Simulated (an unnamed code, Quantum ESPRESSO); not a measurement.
**GaAs (rock salt): bulk modulus from a few volumes**

How stiff is rock salt GaAs under hydrostatic load? Each row scales the relaxed cell evenly and relaxes the atoms. The symmetry of the cell is held, so distortions that would lower it, which this phase may prefer, aren't tested. The phase is followed to these pressures whether or not it stays the stable one.

Calculated with the unnamed code, PBEsol, PAW files of the set soft_1, cutoff 600 eV, Fermi–Dirac smearing 0.05 eV, k-mesh 14×14×14, no spin polarisation, no spin-orbit coupling.

Reference cell, relaxed at zero pressure with PBEsol (Fm-3m): a = 3.7501 Å, b = 3.7501 Å, c = 3.7501 Å, α = 60.00°, β = 60.00°, γ = 60.00°.

```
atom       x       y       z
  As  0.5000  0.5000  0.5000
  Ga  0.0000  0.0000  0.0000
```

```csv
V (Å³/atom),V/V0,P (GPa),E − E0 (meV/atom)
17.5267,0.9400,5.842,19.2
17.8996,0.9600,3.662,8.2
18.2726,0.9800,1.717,1.9
19.3913,1.0400,−2.924,7.1
19.7642,1.0600,−4.149,15.4
```

V0 = 18.6455 Å³ an atom, where the residual pressure P0 is −0.017 GPa. **Question.** Fit the Birch–Murnaghan law and give the pressure and the energy at V = 19.0184 Å³ an atom, a row left out above.

With the Eulerian strain f = ½[(V0/V)^(2/3) − 1] and F = (P − P0)/[3f(1 + 2f)^(5/2)], the third-order law is the line F = B0 + (3/2) B0 (B′ − 4) f.

```csv
f,F (GPa)
0.02106,83.66
0.01380,83.04
0.00678,82.43
−0.01290,80.17
−0.01905,79.67
```

A straight line through the 5 rows: the means are 0.001938 for f and 81.794 for F, Σ(Δx)² = 0.00119 and ΣΔxΔy = 0.1222, so the slope is 0.1222/0.00119 = 102.66 and the intercept 81.794 − (102.66)(0.001938) = 81.595.

Hence B0 = 81.6 GPa and B′ = 4 + (102.7)/(1.5 × 81.6) = 4.84. For the withheld volume f = −0.00656, F = 80.92 GPa and P = −1.56 GPa. The run itself gives −1.56 GPa, so the estimate misses by 0.00 GPa, a rounding's worth.

Integrating the same law gives E − E0 = (9/2) B0 V0 f²[1 + (B′ − 4) f] + P0(V0 − V), with 1 GPa Å³ = 6.2415 meV: 1.9 meV an atom. The run itself gives 1.9 meV, so the estimate misses by 0.0 meV, a rounding's worth.

The same fit over all rows at other levels or in other programs gives B0 = 82 GPa with PBEsol (Quantum ESPRESSO, PseudoDojo) and 82 GPa with r2SCAN (unnamed code).

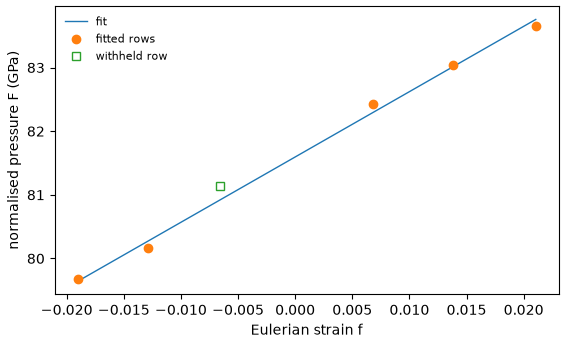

The fitted law, the rows behind it and the withheld row.

Measured cost of this study's runs, whether or not they are used above (GaAs, 2 atoms, k-mesh 14×14×14), on shared hosts:

| program | run | level | cutoff | hardware | runs | wall time |
| --- | --- | --- | --- | --- | --- | --- |
| unnamed code | cell relaxation | PBEsol | 600 eV | 4 threads of Arm Neoverse V1 | 1 | 5.4 s |
| unnamed code | relaxation of atoms | PBEsol | 600 eV | 4 threads of Arm Neoverse V1 | 7 | 2.1 to 2.9 s each |
| unnamed code | cell relaxation | r2SCAN | 600 eV | 4 threads of Arm Neoverse V1 | 1 | 12 s |
| unnamed code | relaxation of atoms | r2SCAN | 600 eV | 4 threads of Arm Neoverse V1 | 7 | 5.6 to 8.2 s each |

[Logs are printed without paths, hosts, clocks, repeated set-up lines and the standing remarks that a program may print on its own settings, such as how far it seeks lower states.]

[This study's Quantum ESPRESSO runs used version 7.5.]
